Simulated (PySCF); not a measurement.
**Geometry relaxation of CH₈ClNSi₂ (part 2 of 2)**

Continued. System: CH₈ClNSi₂, SMILES N[SiH](Cl)C[SiH3]. Method: PBE0-D3(BJ)/def2-SVP geometry optimisation, gas phase (PySCF 2.14.0). 

Geometry of the input (Å):
```
Si 1.2582  0.5034  -0.2721
C  -0.3496  0.7450  0.7395
Si -1.4926  -0.7789  0.8754
Cl 2.5496  -0.7441  0.6268
N  0.8166  -0.2446  -1.7671
H  1.9557  1.8076  -0.4096
H  -0.0556  1.0687  1.7455
H  -0.9030  1.5780  0.3123
H  -0.7377  -1.9156  1.4355
H  -2.0341  -1.1001  -0.4218
H  -2.5843  -0.4468  1.8027
H  1.5457  -0.6292  -2.3333
H  0.0414  0.1392  -2.3264
```

Trajectory as extended XYZ, continued:
```
13
Properties=species:S:1:pos:R:3:forces:R:3 step=12 energy=-30913.46387
Si    1.5361    0.5437   -0.3929   -0.0878   0.1000  -0.1206
C    -0.0061    0.9173    0.5884   -0.0221  -0.0190  -0.0059
Si   -1.2058   -0.5267    0.7585   -0.0012   0.0003   0.0553
Cl    2.7215   -0.6930    0.7900    0.0906  -0.0959   0.0932
N     1.0922   -0.1856   -1.8748   -0.0411   0.1467  -0.0312
H     2.3796    1.7464   -0.6386    0.0204  -0.0286   0.0131
H     0.3049    1.2327    1.5989    0.0133  -0.0085  -0.0153
H    -0.5358    1.7697    0.1287    0.0044  -0.0092  -0.0001
H    -0.4899   -1.7750    1.1561    0.0001   0.0106   0.0035
H    -1.8886   -0.7723   -0.5511    0.0069  -0.0098  -0.0225
H    -2.2580   -0.2289    1.7783   -0.0020   0.0094  -0.0199
H     1.7437   -0.3897   -2.6218   -0.0039  -0.0187   0.0238
H     0.1659   -0.5549   -2.0470    0.0223  -0.0774   0.0266
13
Properties=species:S:1:pos:R:3:forces:R:3 step=13 energy=-30913.47095
Si    1.5383    0.5389   -0.3956   -0.1827   0.2065  -0.2116
C    -0.0052    0.9138    0.5852   -0.0158  -0.0489   0.0238
Si   -1.2045   -0.5283    0.7698   -0.0051  -0.0055   0.0674
Cl    2.7078   -0.7214    0.7679    0.1466  -0.1549   0.1481
N     1.0872   -0.1495   -1.8961   -0.0428   0.1344  -0.0024
H     2.3830    1.7435   -0.6278    0.0372  -0.0438   0.0222
H     0.3039    1.2320    1.5958    0.0159  -0.0021  -0.0229
H    -0.5372    1.7633    0.1232    0.0133  -0.0046  -0.0105
H    -0.4932   -1.7616    1.2197    0.0014   0.0111  -0.0074
H    -1.8624   -0.8155   -0.5439    0.0079  -0.0092  -0.0258
H    -2.2772   -0.2072    1.7612    0.0005   0.0136  -0.0245
H     1.7414   -0.3571   -2.6401    0.0008  -0.0132   0.0247
H     0.1776   -0.5672   -2.0465    0.0229  -0.0833   0.0189
13
Properties=species:S:1:pos:R:3:forces:R:3 step=14 energy=-30913.47116
Si    1.5248    0.5214   -0.4340   -0.3638   0.7809  -0.1047
C    -0.0058    0.8891    0.5750    0.0369  -0.1301   0.1519
Si   -1.2025   -0.5398    0.8418   -0.0316  -0.0442   0.0633
Cl    2.6293   -0.8817    0.6008    0.2289  -0.3458   0.1851
N     1.0239    0.0745   -2.0142    0.0054  -0.3959  -0.0596
H     2.3918    1.7212   -0.5871    0.0897  -0.0565   0.0653
H     0.3103    1.2192    1.5811    0.0249   0.0374  -0.0586
H    -0.5517    1.7261    0.1085    0.0411   0.0142  -0.0463
H    -0.5299   -1.6645    1.5591    0.0035   0.0065  -0.0324
H    -1.7192   -1.0525   -0.4664    0.0198  -0.0078  -0.0245
H    -2.3782   -0.1045    1.6586    0.0137   0.0255  -0.0311
H     1.7360   -0.1604   -2.6961    0.1956   0.1653  -0.1012
H     0.3307   -0.6645   -2.0544   -0.2643  -0.0495  -0.0074
13
Properties=species:S:1:pos:R:3:forces:R:3 step=15 energy=-30913.49402
Si    1.5317    0.5356   -0.4108   -0.2031   0.1976  -0.2395
C    -0.0050    0.9029    0.5830    0.0097  -0.0644   0.0662
Si   -1.2009   -0.5353    0.8073   -0.0065  -0.0156   0.0362
Cl    2.6714   -0.8094    0.6930    0.1096  -0.1339   0.1150
N     1.0572   -0.0455   -1.9551   -0.0367   0.0250   0.0300
H     2.3985    1.7311   -0.5982    0.0385  -0.0483   0.0133
H     0.3068    1.2325    1.5892    0.0170   0.0143  -0.0223
H    -0.5420    1.7441    0.1126    0.0092   0.0046  -0.0184
H    -0.5073   -1.7153    1.4034    0.0013   0.0073  -0.0130
H    -1.7730   -0.9426   -0.5158    0.0094  -0.0043  -0.0115
H    -2.3360   -0.1479    1.7002   -0.0015   0.0152  -0.0204
H     1.7326   -0.2468   -2.6846   -0.0141   0.0206   0.0510
H     0.2258   -0.6197   -2.0514    0.0672  -0.0179   0.0134
13
Properties=species:S:1:pos:R:3:forces:R:3 step=16 energy=-30913.49955
Si    1.5256    0.5371   -0.4169   -0.1327   0.1327  -0.1565
C    -0.0056    0.9000    0.5852    0.0130  -0.0405   0.0546
Si   -1.2003   -0.5375    0.8173   -0.0042  -0.0123   0.0212
Cl    2.6611   -0.8313    0.6728    0.0640  -0.0879   0.0722
N     1.0469   -0.0220   -1.9678   -0.0272   0.0014   0.0281
H     2.4036    1.7248   -0.5949    0.0294  -0.0306   0.0089
H     0.3098    1.2343    1.5887    0.0141   0.0128  -0.0183
H    -0.5436    1.7393    0.1121    0.0015   0.0026  -0.0112
H    -0.5124   -1.7038    1.4453    0.0000   0.0049  -0.0066
H    -1.7490   -0.9713   -0.5074    0.0080  -0.0030  -0.0075
H    -2.3507   -0.1347    1.6829   -0.0022   0.0107  -0.0156
H     1.7315   -0.2161   -2.6906   -0.0031   0.0238   0.0273
H     0.2427   -0.6353   -2.0541    0.0394  -0.0146   0.0033
13
Properties=species:S:1:pos:R:3:forces:R:3 step=17 energy=-30913.50442
Si    1.5065    0.5371   -0.4345    0.0289   0.0046   0.0491
C    -0.0067    0.8924    0.5927    0.0131   0.0244   0.0121
Si   -1.1978   -0.5433    0.8488    0.0062  -0.0112  -0.0163
Cl    2.6215   -0.8993    0.6121   -0.0369   0.0191  -0.0321
N     1.0153    0.0437   -2.0045    0.0182  -0.1198   0.0090
H     2.4174    1.7019   -0.5868    0.0027   0.0083   0.0055
H     0.3205    1.2417    1.5868    0.0066   0.0066  -0.0034
H    -0.5499    1.7248    0.1123   -0.0120  -0.0029   0.0073
H    -0.5302   -1.6651    1.5707   -0.0056   0.0014   0.0102
H    -1.6761   -1.0557   -0.4755    0.0049   0.0004   0.0032
H    -2.3918   -0.0992    1.6303   -0.0045  -0.0001  -0.0014
H     1.7303   -0.1206   -2.7057    0.0156   0.0512  -0.0289
H     0.3007   -0.6748   -2.0740   -0.0373   0.0180  -0.0143
13
Properties=species:S:1:pos:R:3:forces:R:3 step=18 energy=-30913.50599
Si    1.5091    0.5360   -0.4304    0.0178  -0.0213   0.0055
C    -0.0059    0.8946    0.5932    0.0062   0.0183   0.0065
Si   -1.1968   -0.5424    0.8447    0.0060  -0.0046  -0.0067
Cl    2.6247   -0.8920    0.6255   -0.0256   0.0147  -0.0173
N     1.0221    0.0267   -1.9962    0.0085  -0.0443   0.0207
H     2.4183    1.7018   -0.5869    0.0025   0.0024  -0.0004
H     0.3200    1.2446    1.5875    0.0060   0.0018  -0.0017
H    -0.5486    1.7268    0.1119   -0.0102  -0.0034   0.0060
H    -0.5274   -1.6706    1.5549   -0.0048   0.0020   0.0085
H    -1.6813   -1.0434   -0.4817    0.0037  -0.0010   0.0010
H    -2.3872   -0.1038    1.6349   -0.0046   0.0002  -0.0030
H     1.7282   -0.1282   -2.7083   -0.0013   0.0278  -0.0099
H     0.2844   -0.6664   -2.0765   -0.0041   0.0073  -0.0091
13
Properties=species:S:1:pos:R:3:forces:R:3 step=19 energy=-30913.50711
Si    1.5073    0.5314   -0.4310    0.0235  -0.0434   0.0037
C    -0.0047    0.8945    0.5952    0.0003   0.0186  -0.0058
Si   -1.1948   -0.5428    0.8513    0.0070  -0.0004  -0.0037
Cl    2.6128   -0.9083    0.6208   -0.0255   0.0215  -0.0180
N     1.0212    0.0286   -1.9988    0.0102  -0.0119   0.0204
H     2.4241    1.6919   -0.5841   -0.0001   0.0028  -0.0024
H     0.3227    1.2502    1.5869    0.0042  -0.0033   0.0019
H    -0.5492    1.7235    0.1103   -0.0077  -0.0034   0.0067
H    -0.5317   -1.6611    1.5824   -0.0046   0.0024   0.0088
H    -1.6629   -1.0596   -0.4748    0.0024  -0.0021   0.0009
H    -2.3952   -0.0972    1.6223   -0.0041  -0.0003  -0.0024
H     1.7250   -0.1029   -2.7177   -0.0097   0.0141  -0.0044
H     0.2852   -0.6647   -2.0901    0.0042   0.0055  -0.0057
13
Properties=species:S:1:pos:R:3:forces:R:3 step=20 energy=-30913.50894
Si    1.5022    0.5141   -0.4352    0.0204  -0.0532   0.0063
C    -0.0008    0.8920    0.5988   -0.0106   0.0139  -0.0245
Si   -1.1884   -0.5440    0.8770    0.0078   0.0023  -0.0003
Cl    2.5682   -0.9705    0.5947   -0.0161   0.0237  -0.0158
N     1.0155    0.0492   -2.0135    0.0141   0.0300   0.0052
H     2.4442    1.6565   -0.5730   -0.0038   0.0028  -0.0003
H     0.3309    1.2649    1.5825    0.0002  -0.0101   0.0072
H    -0.5503    1.7108    0.1022    0.0010  -0.0001   0.0080
H    -0.5509   -1.6198    1.6896   -0.0030   0.0028   0.0080
H    -1.5972   -1.1271   -0.4411    0.0007  -0.0045   0.0015
H    -2.4238   -0.0726    1.5741   -0.0019   0.0001  -0.0011
H     1.7131   -0.0128   -2.7474   -0.0167  -0.0131   0.0028
H     0.2971   -0.6571   -2.1363    0.0078   0.0054   0.0030
13
Properties=species:S:1:pos:R:3:forces:R:3 step=21 energy=-30913.50937
Si    1.5004    0.5046   -0.4381    0.0060  -0.0250   0.0019
C     0.0010    0.8900    0.5985   -0.0108   0.0066  -0.0198
Si   -1.1849   -0.5448    0.8905    0.0052  -0.0013   0.0001
Cl    2.5434   -1.0044    0.5769   -0.0033   0.0105  -0.0084
N     1.0121    0.0656   -2.0230    0.0117   0.0244  -0.0037
H     2.4550    1.6378   -0.5652   -0.0022   0.0017   0.0036
H     0.3338    1.2697    1.5792    0.0010  -0.0080   0.0049
H    -0.5499    1.7047    0.0967    0.0029   0.0024   0.0070
H    -0.5617   -1.5934    1.7483   -0.0014   0.0033   0.0053
H    -1.5630   -1.1672   -0.4187    0.0013  -0.0044   0.0016
H    -2.4376   -0.0605    1.5473   -0.0011   0.0008  -0.0016
H     1.7073    0.0296   -2.7608   -0.0094  -0.0172   0.0030
H     0.3036   -0.6481   -2.1590    0.0003   0.0064   0.0060
13
Properties=species:S:1:pos:R:3:forces:R:3 step=22 energy=-30913.50969
Si    1.5001    0.4988   -0.4402   -0.0092   0.0108  -0.0053
C     0.0019    0.8890    0.5965   -0.0067  -0.0019  -0.0071
Si   -1.1820   -0.5455    0.8984    0.0010  -0.0038   0.0020
Cl    2.5271   -1.0269    0.5627    0.0091  -0.0062   0.0011
N     1.0092    0.0797   -2.0298    0.0078   0.0081  -0.0092
H     2.4632    1.6260   -0.5578    0.0001  -0.0006   0.0061
H     0.3346    1.2710    1.5765    0.0032  -0.0034   0.0001
H    -0.5488    1.7020    0.0925    0.0016   0.0029   0.0048
H    -0.5676   -1.5731    1.7873   -0.0002   0.0031   0.0023
H    -1.5397   -1.1968   -0.4025    0.0023  -0.0031   0.0009
H    -2.4458   -0.0537    1.5281   -0.0009   0.0011  -0.0032
H     1.7038    0.0491   -2.7682    0.0008  -0.0134   0.0017
H     0.3036   -0.6359   -2.1708   -0.0087   0.0065   0.0060
```

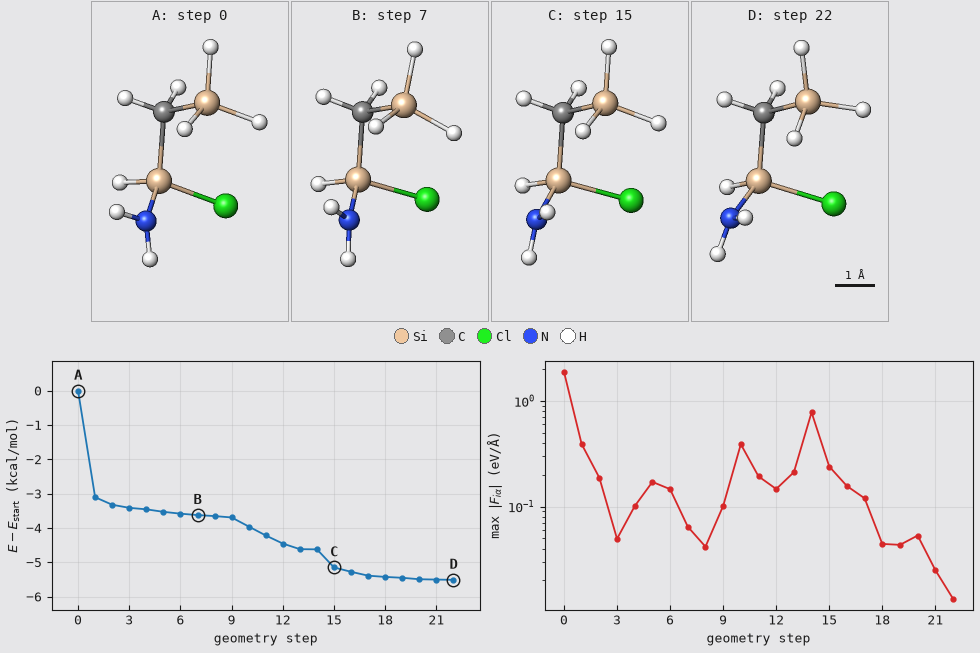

Fig. 1: Frames of the relaxation (ball-and-stick view, seen at an oblique angle) above the curves, on which the letters mark them (steps are counted from 0).

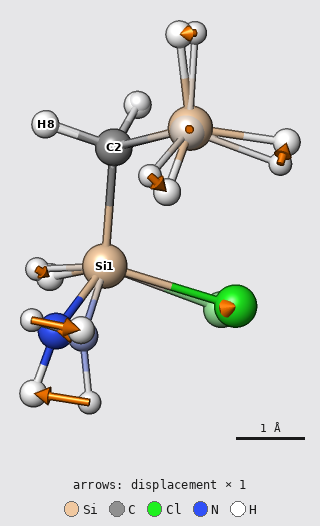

Fig. 2: Start (faint) and end (solid) with the displacements as orange arrows, at true length (ball-and-stick view, seen at an oblique angle). The two geometries are laid on each other by the best rigid fit. The energy falls by 5.51 kcal/mol in 22 geometry steps. Largest force component: 1.9 eV/Å at the start, 0.013 eV/Å at the end. The atom that moves furthest after the best rigid fit is H12 (0.86 Å). By element the largest moves are H 0.86 Å, N 0.41 Å, Cl 0.40 Å, Si 0.10 Å, C 0.04 Å. Among the contacts that change: Si1–Cl4 2.008 → 2.095 Å, Si3–H10 1.442 → 1.498 Å, Si1–C2 1.915 → 1.863 Å, C2–Si3 1.910 → 1.884 Å. Among the angles that change: Cl4–Si1–N5 106.4° → 114.0°, N5–Si1–H6 114.8° → 107.3°, C2–Si1–Cl4 112.5° → 106.3°. (Atoms are counted from 1 in the order of the input.)

The PBE0-D3(BJ)/def2-SVP geometry optimisation behind this (13 atoms in its input) took 4.4 min of wall time on one thread of Arm Neoverse V1, with a peak memory of 0.67 GiB. The host was shared, so the time is rough.
